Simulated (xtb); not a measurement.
**Run report: GeHBrO, geometry relaxation (part 1 of 3)**

GeHBrO, computed with GFN2-xTB (xtb 6.7.1 later snapshot).

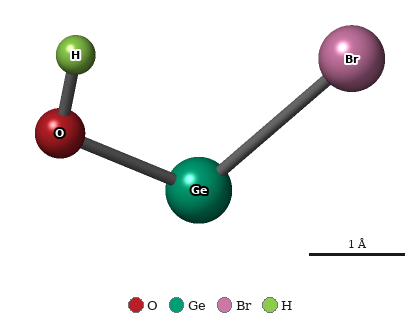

*The structure as given in the input (ball-and-stick view, seen at an oblique angle). Sticks mark near contacts.*

Bond lengths as drawn: Br–Ge 2.39 Å, Ge–O 1.84 Å and H–O 0.99 Å.

Results in brief:

| quantity | value |
| --- | --- |
| outcome | converged |
| electrons treated | 18 |
| total energy | −10.713750 hartree |
| dispersion energy | −0.002182 hartree |
| basis functions | 25 |
| HOMO | −11.16 eV |
| LUMO | −7.21 eV |
| dipole moment | 5.48 D |
| hardware | 1 thread of Arm Neoverse V2, 24 GiB of memory available, shared host |
| peak memory | 0.072 GiB |

Input file (coord):
```
$coord
     -1.751662733961      1.182288252611     -0.962777665974  o
     -1.423077155411     -1.309674690672      1.451952170595  ge
      3.079081952943     -1.582683423897      1.263470886925  br
     -0.207983257276      1.482924781778     -1.971796930218  h
$end
```

File .CHRG:
```
0
```

File .UHF:
```
0
```

File detailed.inp:
```
$opt
   hessian=old
$end
```

Run as:
```bash
xtb coord --opt tight --input detailed.inp | tee out.txt
```

The program's output:
```
* xtb version 6.7.1
   ID    Z sym.   atoms
    1    8 o      1
    2   32 ge     2
    3   35 br     3
    4    1 h      4

           -------------------------------------------------
          |                Calculation Setup                |
           -------------------------------------------------

          program call               : xtb coord --opt tight --input detailed.inp
          coordinate file            : coord
          omp threads                :                     1

           -------------------------------------------------
          |                 G F N 2 - x T B                 |
           -------------------------------------------------

      * Hamiltonian:
        H0-scaling (s, p, d)           1.850000    2.230000    2.230000
        zeta-weighting                 0.500000
      * Dispersion:
        s8                             2.700000
        a1                             0.520000
        a2                             5.000000
        s9                             5.000000
      * Repulsion:
        kExp                           1.500000    1.000000
        rExp                           1.000000
      * Coulomb:
        alpha                          2.000000
        third order                    shell-resolved
        anisotropic                    true
        a3                             3.000000
        a5                             4.000000
        cn-shift                       1.200000
        cn-exp                         4.000000
        max-rad                        5.000000

          ...................................................
          :                      SETUP                      :
          :.................................................:
          :  # basis functions                  25          :
          :  # atomic orbitals                  23          :
          :  # shells                            9          :
          :  # electrons                        18          :
          :  max. iterations                   250          :
          :  Hamiltonian                  GFN2-xTB          :
          :  restarted?                      false          :
          :  GBSA solvation                  false          :
          :  PC potential                    false          :
          :  electronic temp.          300.0000000     K    :
          :  accuracy                    1.0000000          :
          :  -> integral cutoff          0.2500000E+02      :
          :  -> integral neglect         0.1000000E-07      :
          :  -> SCF convergence          0.1000000E-05 Eh   :
          :  -> wf. convergence          0.1000000E-03 e    :
          :  Broyden damping             0.4000000          :
          :  net charge                          0          :
          :  unpaired electrons                  0          :
          ...................................................

 iter      E             dE          RMSdq      gap      omega  full diag
   1    -10.2615283 -0.102615E+02  0.234E+01    1.48       0.0  T
   2    -10.3912630 -0.129735E+00  0.197E+01    5.63       1.0  T
   3    -10.7083294 -0.317066E+00  0.642E+00    4.25       1.0  T
   4    -10.3820150  0.326314E+00  0.188E+01    1.69       1.0  T
   5    -10.7224830 -0.340468E+00  0.169E+00    3.95       1.0  T
   6    -10.7220473  0.435716E-03  0.116E+00    3.99       1.0  T
   7    -10.7248792 -0.283185E-02  0.102E+00    3.69       1.0  T
   8    -10.7252478 -0.368667E-03  0.298E-01    3.76       1.0  T
   9    -10.7250518  0.196067E-03  0.326E-01    3.72       1.0  T
  10    -10.7253019 -0.250110E-03  0.115E-01    3.77       1.0  T
  11    -10.7253244 -0.224902E-04  0.577E-02    3.79       1.0  T
  12    -10.7253319 -0.757642E-05  0.336E-02    3.79       1.5  T
  13    -10.7253354 -0.349800E-05  0.259E-03    3.80      19.3  T
  14    -10.7253354 -0.686896E-09  0.933E-04    3.80      53.6  T
  15    -10.7253354  0.456655E-08  0.175E-03    3.80      28.5  T
  16    -10.7253354 -0.703392E-08  0.950E-05    3.80     526.6  T

   *** convergence criteria satisfied after 16 iterations ***

         #    Occupation            Energy/Eh            Energy/eV
      -------------------------------------------------------------
         1        2.0000           -0.8288813             -22.5550
       ...           ...                  ...                  ...
         3        2.0000           -0.6528858             -17.7659
         4        2.0000           -0.5567268             -15.1493
         5        2.0000           -0.4812085             -13.0943
         6        2.0000           -0.4767909             -12.9741
         7        2.0000           -0.4281674             -11.6510
         8        2.0000           -0.4225696             -11.4987
         9        2.0000           -0.4169168             -11.3449 (HOMO)
        10                         -0.2771922              -7.5428 (LUMO)
        11                         -0.1985625              -5.4032
        12                         -0.1544655              -4.2032
        13                         -0.0113369              -0.3085
        14                          0.0149372               0.4065
       ...                                ...                  ...
        23                          0.9986388              27.1743
      -------------------------------------------------------------
                  HL-Gap            0.1397246 Eh            3.8021 eV
             Fermi-level           -0.3470545 Eh           -9.4438 eV

 SCC (total)                   0 d,  0 h,  0 min,  0.003 sec
 SCC setup                      ...        0 min,  0.000 sec (  1.530%)
 Dispersion                     ...        0 min,  0.000 sec (  0.479%)
 classical contributions        ...        0 min,  0.000 sec (  0.119%)
 integral evaluation            ...        0 min,  0.000 sec ( 12.533%)
 iterations                     ...        0 min,  0.002 sec ( 65.356%)
 molecular gradient             ...        0 min,  0.000 sec ( 18.391%)
 printout                       ...        0 min,  0.000 sec (  1.272%)

         :::::::::::::::::::::::::::::::::::::::::::::::::::::
         ::                     SUMMARY                     ::
         :::::::::::::::::::::::::::::::::::::::::::::::::::::
         :: total energy             -10.709075186129 Eh    ::
         :: gradient norm              0.040347552750 Eh/a0 ::
         :: HOMO-LUMO gap              3.802099426383 eV    ::
         ::.................................................::
         :: SCC energy               -10.725335360440 Eh    ::
         :: -> isotropic ES            0.010575087490 Eh    ::
         :: -> anisotropic ES         -0.000559099418 Eh    ::
         :: -> anisotropic XC         -0.014223598959 Eh    ::
         :: -> dispersion             -0.002204881544 Eh    ::
         :: repulsion energy           0.016260174311 Eh    ::
         :: add. restraining           0.000000000000 Eh    ::
         :: total charge               0.000000000000 e     ::
         :::::::::::::::::::::::::::::::::::::::::::::::::::::

      -----------------------------------------------------------
     |                   =====================                   |
     |                        A N C O P T                        |
     |                   =====================                   |
     |               Approximate Normal Coordinate               |
     |                Rational Function Optimizer                |
      -----------------------------------------------------------

          ...................................................
          :                      SETUP                      :
          :.................................................:
          :   optimization level             tight          :
          :   max. optcycles                   200          :
          :   ANC micro-cycles                  20          :
          :   degrees of freedom                 6          :
          :.................................................:
          :   RF solver                   davidson          :
          :   write xtbopt.log                true          :
          :   linear?                        false          :
          :   energy convergence         0.1000000E-05 Eh   :
          :   grad. convergence          0.8000000E-03 Eh/α :
          :   maximum RF displ.          1.0000000          :
          :   Hlow (freq-cutoff)         0.1000000E-01      :
          :   Hmax (freq-cutoff)         5.0000000          :
          :   S6 in model hess.         20.0000000          :
          ...................................................

generating ANC from exact Hessian ...
Using Lindh-Hessian (1995)
 Shifting diagonal of input Hessian by    9.1357883839071931E-003
 Lowest  eigenvalues of input Hessian
    0.000000    0.000000    0.000000    0.000000    0.000000    0.000000
    0.010000    0.011445    0.071051    0.117490    0.659681    1.222549
 Highest eigenvalues
    0.010000    0.011445    0.071051    0.117490    0.659681    1.222549

........................................................................
.............................. CYCLE    1 ..............................
........................................................................

 iter      E             dE          RMSdq      gap      omega  full diag
   1    -10.7253354 -0.107253E+02  0.588E-05    3.80       0.0  T
   2    -10.7253354 -0.774492E-12  0.105E-04    3.80     475.8  T
   3    -10.7253354 -0.376765E-11  0.531E-05    3.80     941.0  T
     SCC iter.                  ...        0 min,  0.000 sec
     gradient                   ...        0 min,  0.000 sec
 * total energy  :   -10.7090752 Eh     change       -0.5609735E-11 Eh
   gradient norm :     0.0403475 Eh/α   predicted     0.0000000E+00 (-100.00%)
   displ. norm   :     0.3162484 α      lambda       -0.3744863E-02
   maximum displ.:     0.2303690 α      in ANC's #2, #1, #3, ...

........................................................................
.............................. CYCLE    2 ..............................
........................................................................

 iter      E             dE          RMSdq      gap      omega  full diag
   1    -10.7287199 -0.107287E+02  0.237E+00    3.93       0.0  T
   2    -10.7287552 -0.353378E-04  0.158E+00    4.05       1.0  T
   3    -10.7283654  0.389834E-03  0.943E-01    3.90       1.0  T
   4    -10.7288987 -0.533347E-03  0.543E-02    4.00       1.0  T
   5    -10.7289004 -0.164821E-05  0.516E-02    4.00       1.0  T
   6    -10.7289010 -0.618209E-06  0.172E-02    4.00       2.9  T
   7    -10.7289011 -0.158843E-06  0.433E-03    4.00      11.6  T
   8    -10.7289012 -0.103415E-07  0.239E-03    4.00      20.9  T
   9    -10.7289012 -0.216975E-08  0.125E-03    4.00      40.0  T
  10    -10.7289012 -0.808445E-09  0.280E-04    4.00     178.7  T
  11    -10.7289012 -0.239435E-10  0.735E-05    4.00     680.7  T
     SCC iter.                  ...        0 min,  0.001 sec
     gradient                   ...        0 min,  0.000 sec
 * total energy  :   -10.7105016 Eh     change       -0.1426420E-02 Eh
   gradient norm :     0.0345245 Eh/α   predicted    -0.2059700E-02 (  44.40%)
   displ. norm   :     0.2146960 α      lambda       -0.4397793E-02
   maximum displ.:     0.1638072 α      in ANC's #1, #5, #2, ...

........................................................................
.............................. CYCLE    3 ..............................
........................................................................

 iter      E             dE          RMSdq      gap      omega  full diag
   1    -10.7379833 -0.107380E+02  0.136E+00    4.08       0.0  T
   2    -10.7380774 -0.941697E-04  0.108E+00    3.96       1.0  T
   3    -10.7381134 -0.359180E-04  0.680E-01    4.00       1.0  T
   4    -10.7380347  0.786264E-04  0.408E-01    3.93       1.0  T
   5    -10.7381278 -0.930754E-04  0.252E-02    3.98       2.0  T
   6    -10.7381280 -0.187237E-06  0.840E-03    3.97       6.0  T
   7    -10.7381280 -0.222028E-07  0.620E-03    3.98       8.1  T
   8    -10.7381280 -0.122147E-07  0.217E-03    3.97      23.1  T
   9    -10.7381280 -0.149859E-08  0.740E-04    3.97      67.5  T
  10    -10.7381280 -0.154607E-09  0.242E-04    3.97     206.8  T
     SCC iter.                  ...        0 min,  0.001 sec
     gradient                   ...        0 min,  0.000 sec
 * total energy  :   -10.7124267 Eh     change       -0.1925136E-02 Eh
   gradient norm :     0.0252070 Eh/α   predicted    -0.2300254E-02 (  19.49%)
   displ. norm   :     0.1615197 α      lambda       -0.1903370E-02
   maximum displ.:     0.1288475 α      in ANC's #4, #1, #5, ...

........................................................................
.............................. CYCLE    4 ..............................
........................................................................

 iter      E             dE          RMSdq      gap      omega  full diag
   1    -10.7357484 -0.107357E+02  0.129E+00    3.97       0.0  T
   2    -10.7358516 -0.103199E-03  0.105E+00    3.80       1.0  T
   3    -10.7359902 -0.138598E-03  0.554E-01    3.86       1.0  T
   4    -10.7359436  0.466600E-04  0.344E-01    3.81       1.0  T
   5    -10.7359988 -0.551737E-04  0.286E-02    3.84       1.7  T
   6    -10.7359990 -0.259092E-06  0.141E-02    3.84       3.5  T
   7    -10.7359991 -0.848937E-07  0.101E-02    3.84       5.0  T
   8    -10.7359991 -0.415616E-07  0.154E-03    3.84      32.4  T
   9    -10.7359991 -0.594566E-09  0.214E-04    3.84     233.7  T
  10    -10.7359991 -0.932054E-11  0.857E-05    3.84     583.2  T
     SCC iter.                  ...        0 min,  0.001 sec
     gradient                   ...        0 min,  0.000 sec
 * total energy  :   -10.7133423 Eh     change       -0.9155381E-03 Eh
   gradient norm :     0.0074372 Eh/α   predicted    -0.9765151E-03 (   6.66%)
   displ. norm   :     0.1209785 α      lambda       -0.5713009E-03
   maximum displ.:     0.0811082 α      in ANC's #3, #2, #1, ...

........................................................................
.............................. CYCLE    5 ..............................
........................................................................

 iter      E             dE          RMSdq      gap      omega  full diag
   1    -10.7352829 -0.107353E+02  0.473E-01    3.93       0.0  T
   2    -10.7353125 -0.296711E-04  0.533E-01    4.02       1.0  T
   3    -10.7353488 -0.362949E-04  0.328E-01    3.99       1.0  T
   4    -10.7353416  0.720300E-05  0.188E-01    4.01       1.0  T
   5    -10.7353546 -0.130150E-04  0.502E-02    3.99       1.0  T
   6    -10.7353559 -0.123772E-05  0.337E-02    3.99       1.5  T
   7    -10.7353561 -0.230881E-06  0.122E-02    3.99       4.1  T
   8    -10.7353561 -0.256266E-07  0.266E-03    3.99      18.8  T
   9    -10.7353561 -0.182048E-08  0.940E-04    3.99      53.2  T
  10    -10.7353561 -0.356557E-09  0.261E-04    3.99     191.2  T
     SCC iter.                  ...        0 min,  0.001 sec
     gradient                   ...        0 min,  0.000 sec
 * total energy  :   -10.7134742 Eh     change       -0.1319061E-03 Eh
   gradient norm :     0.0161083 Eh/α   predicted    -0.2898330E-03 ( 119.73%)
   displ. norm   :     0.0448217 α      lambda       -0.2541475E-03
   maximum displ.:     0.0259548 α      in ANC's #3, #2, #1, ...

........................................................................
.............................. CYCLE    6 ..............................
........................................................................

 iter      E             dE          RMSdq      gap      omega  full diag
   1    -10.7363546 -0.107364E+02  0.295E-01    3.97       0.0  T
   2    -10.7363584 -0.386183E-05  0.232E-01    3.94       1.0  T
   3    -10.7363601 -0.164612E-05  0.122E-01    3.96       1.0  T
   4    -10.7363589  0.114329E-05  0.749E-02    3.94       1.0  T
   5    -10.7363614 -0.248041E-05  0.177E-02    3.95       2.8  T
   6    -10.7363616 -0.166259E-06  0.109E-02    3.95       4.6  T
   7    -10.7363616 -0.410339E-07  0.317E-03    3.95      15.8  T
   8    -10.7363616 -0.121830E-08  0.101E-03    3.95      49.6  T
   9    -10.7363616 -0.664571E-10  0.145E-04    3.95     343.8  T
  10    -10.7363616 -0.425793E-11  0.403E-05    3.95    1239.6  T
     SCC iter.                  ...        0 min,  0.001 sec
     gradient                   ...        0 min,  0.000 sec
 * total energy  :   -10.7136182 Eh     change       -0.1440288E-03 Eh
   gradient norm :     0.0066444 Eh/α   predicted    -0.1273294E-03 ( -11.59%)
   displ. norm   :     0.0296039 α      lambda       -0.7148894E-04
   maximum displ.:     0.0177319 α      in ANC's #1, #4, #2, ...

........................................................................
.............................. CYCLE    7 ..............................
........................................................................
```

Run time: the xtb run behind this (4 atoms in its input) took 0.04 s (wall time) on one thread of Arm Neoverse V2. The machine was shared with other jobs.
